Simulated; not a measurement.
A series of calculations on CH$_{4}$SeSi

## 1. Relaxation

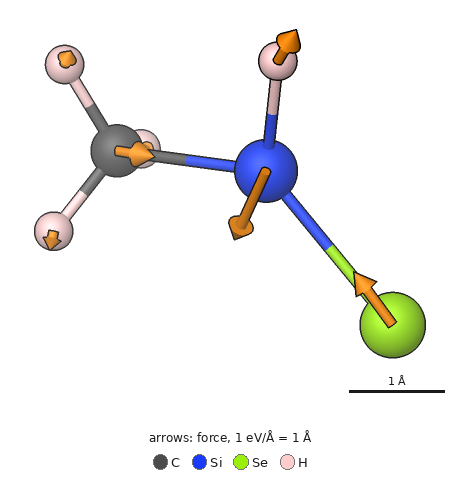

Starting geometry of CH₄SeSi with the computed forces as orange arrows. Style: ball-and-stick. Shown at a tilt.

The calculation used RKS PBE0-D4/def2-TZVP. Settings: force threshold 0.005 eV/Å; at most 200 steps.

> Is this structure relaxed? If not, where do the atoms go?

It isn't relaxed: the largest force vector, on the Si atom, is 1.11 eV/Å. The final displacements have little in common with the starting forces (cosine between the two patterns −0.01). The largest moves after the best rigid fit, 0.65 Å, are those of H atoms. By element the largest moves are H 0.65 Å, Se 0.56 Å, Si 0.08 Å, C 0.04 Å. Near-neighbour distances that change, for instance: C–Si 1.895 → 1.854 Å, H–Si 1.460 → 1.488 Å, Se–Si 2.104 → 2.076 Å, C–H 1.088 → 1.095 Å. Bond angles that change, for instance: Si–C–H 113.3° → 109.7°, Se–Si–H 126.0° → 123.1°, H–C–H 106.9° → 109.4°. Among other motions, groups turn about C–Si by about 60°. Over 17 accepted moves (18 points after the start) the energy falls by 0.066 eV. The largest force component goes from 0.99 to 0.0046 eV/Å. The line search rejected the trial step at point 12 of the run, counted from 0. The forces were under the threshold at step 4 (counted from 0), but the run went on from there.

## 2. Relaxation

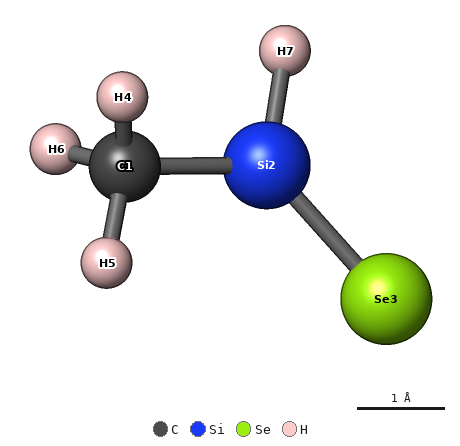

CH4SeSi, before the constrained relaxation. Style: ball-and-stick. Shown at a tilt.

All numbers below come from RKS PBE0-D4/def2-TZVP.

The input:
```yaml
crystal:
  periodic: [false, false, false]
  atoms:
    - {symbol: C, position_ang: [-0.724481, 0.445696, -0.241468]}
    - {symbol: Si, position_ang: [0.827184, -0.449185, 0.237865]}
    - {symbol: Se, position_ang: [0.980870, -2.195829, 1.349012]}
    - {symbol: H, position_ang: [-0.694931, 1.469168, 0.145907]}
    - {symbol: H, position_ang: [-1.752691, -0.144973, 0.204832]}
    - {symbol: H, position_ang: [-0.788734, 0.515344, -1.332083]}
    - {symbol: H, position_ang: [2.008825, 0.277076, -0.301594]}
basis:
  gaussian: {orbitals: def2-TZVP}
hamiltonian: {xc: pbe0, dispersion: d4}
relax: {f_tol: 0.005, max_steps: 200, constraints: [{distance: [0, 4]}]}
```

Command:
```bash
dft run in.yaml --threads 2 --pin off --events-out ev --progress --plain --max-ram 4352MiB
```

> What does the optimiser find from here?

The largest move after the best rigid fit is that of H5, 0.038 Å. By element the largest moves are H 0.038 Å, C 0.023 Å, Se 0.016 Å, Si 0.004 Å. Among the angles between lasting bonds that change: Si2–C1–H5 111.3° → 109.2°, Si2–C1–H4 109.7° → 111.7°. After 5 geometry steps the energy has fallen by 0.007 eV. Largest force component left free by the constraints: 0.18 eV/Å at the start, 0.00055 eV/Å at the end. Cost: 17 s on 2 threads of Arm Neoverse V2 (shared host).

Step by step:

| step | E − E(0), eV | largest force component, eV/Å |
| --- | --- | --- |
| 0 | 0.0000 | 0.1843 |
| 1 | -0.0062 | 0.0480 |
| 2 | -0.0069 | 0.0251 |
| 3 | -0.0073 | 0.0084 |
| 4 | -0.0073 | 0.0053 |
| 5 | -0.0073 | 0.0006 |

The structure at the end:

```xyz
7

C    -0.7077    0.4591   -0.2510
Si    0.8310   -0.4481    0.2366
Se    0.9652   -2.1945    1.3498
H    -0.7229    1.4751    0.1519
H    -1.7164   -0.1548    0.2083
H    -0.8169    0.5147   -1.3372
H     2.0237    0.2658   -0.2957
```

## 3. Scan

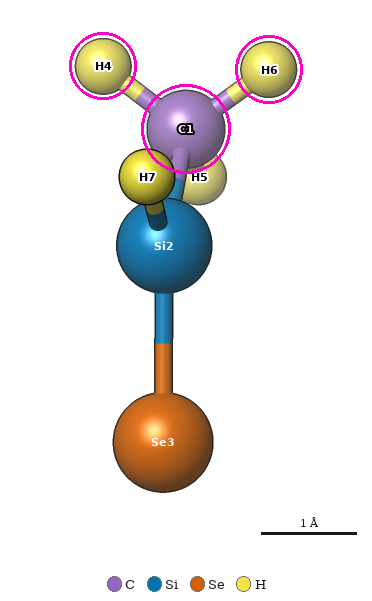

CH$_{4}$SeSi: the H6–C1–H4 angle is varied, with the rest of the molecule carried along rigidly. The picture shows the minimum geometry. The ringed atoms are those of the scanned coordinate. A ball-and-stick model, seen onto the plane of the angle.

Levels of theory: CCSD(T), wB97M-V (def2-TZVPP), on geometries moved rigidly from the minimum at PBE0-D4/def2-TZVP. Coupled cluster with a frozen core. Energies are counted from the PBE0-D4/def2-TZVP minimum geometry at the same level.

Input file:
```yaml
crystal:
  periodic: [false, false, false]
  atoms:
    - {symbol: C, position_ang: [-0.724481, 0.445696, -0.241468]}
    - {symbol: Si, position_ang: [0.827184, -0.449185, 0.237865]}
    - {symbol: Se, position_ang: [0.980870, -2.195829, 1.349012]}
    - {symbol: H, position_ang: [-0.694931, 1.469168, 0.145907]}
    - {symbol: H, position_ang: [-1.608743, -0.062280, 0.142350]}
    - {symbol: H, position_ang: [-0.788734, 0.515344, -1.332083]}
    - {symbol: H, position_ang: [2.008825, 0.277076, -0.301594]}
basis:
  gaussian: {orbitals: def2-TZVPP}
correlation: {method: ccsd_t}
```

Launched with:
```bash
dft run in.yaml --threads 2 --pin off --events-out ev --progress --plain --max-ram 4352MiB
```

**Give the energy at each point (the angle: 83.1, 89.1, 95.1, 101.1, 107.1, 113.1, 119.1, 125.1, 131.1°).**

Energies in kJ/mol.

```tsv
angle (°)	CCSD(T)	wB97M-V
83.1	40.2	38.8
89.1	22.7	21.9
95.1	10.1	9.7
101.1	2.6	2.4
107.1	0.0	0.0
113.1	2.4	2.4
119.1	9.8	9.6
125.1	22.1	21.5
131.1	39.2	38.0
```

With CCSD(T): of the computed points the lowest is at the angle 107.1°, 0.0 kJ/mol. At the ends of the scan the energy is 40.2 kJ/mol (83.1°) and 39.2 kJ/mol (131.1°). The curvature at the lowest point is about 4.7 eV/rad². At 83.1° the levels give wB97M-V 38.8 kJ/mol, CCSD(T) 40.2 kJ/mol.

## 4. Scan

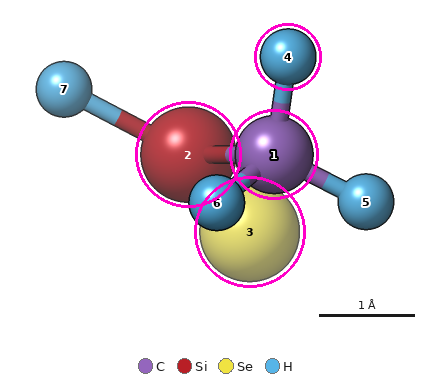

A scan of CH$_{4}$SeSi: the H4–C1–Si2–Se3 dihedral angle is varied, with the rest of the molecule carried along rigidly. The picture shows the minimum geometry. The ringed atoms are those of the scanned coordinate. A ball-and-stick model, seen almost along the central bond, with a slight tilt.

Computed with an electronic-structure code: r2SCAN-D4, basis def2-TZVPP, on geometries moved rigidly from the minimum at PBE0-D4/def2-TZVP. Energies are counted from the PBE0-D4/def2-TZVP minimum geometry at the same level.

```xyz
7

C    -0.7245    0.4457   -0.2415
Si    0.8272   -0.4492    0.2379
Se    0.9809   -2.1958    1.3490
H    -0.6949    1.4692    0.1459
H    -1.6087   -0.0623    0.1424
H    -0.7887    0.5153   -1.3321
H     2.0088    0.2771   -0.3016
```

> What energies does the calculation give (the dihedral: 121.5, 129.5, 142.8, 156.2, 169.5, 182.8, 196.2, 209.5, 222.8, 236.2°)?

| dihedral angle (°) | relative energy (kcal/mol) |
| --- | --- |
| 121.5 | 0.00 |
| 129.5 | 0.03 |
| 142.8 | 0.20 |
| 156.2 | 0.46 |
| 169.5 | 0.68 |
| 182.8 | 0.79 |
| 196.2 | 0.74 |
| 209.5 | 0.56 |
| 222.8 | 0.35 |
| 236.2 | 0.20 |

Of the computed points the lowest is at the dihedral 121.5°, 0.00 kcal/mol. A local maximum lies at 182.8° (0.79 kcal/mol). The highest point, at 182.8°, lies 0.79 kcal/mol above the lowest and gives an upper estimate of the barrier to rotation, since the rotor is rigid.

The computed profile:

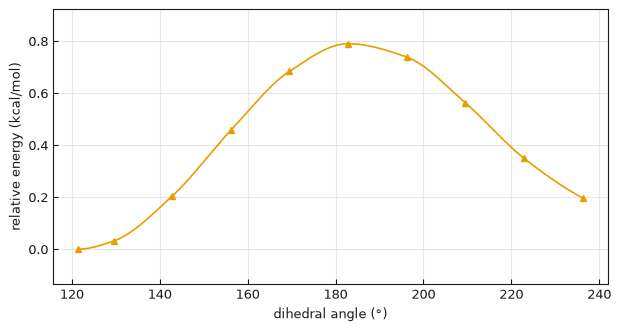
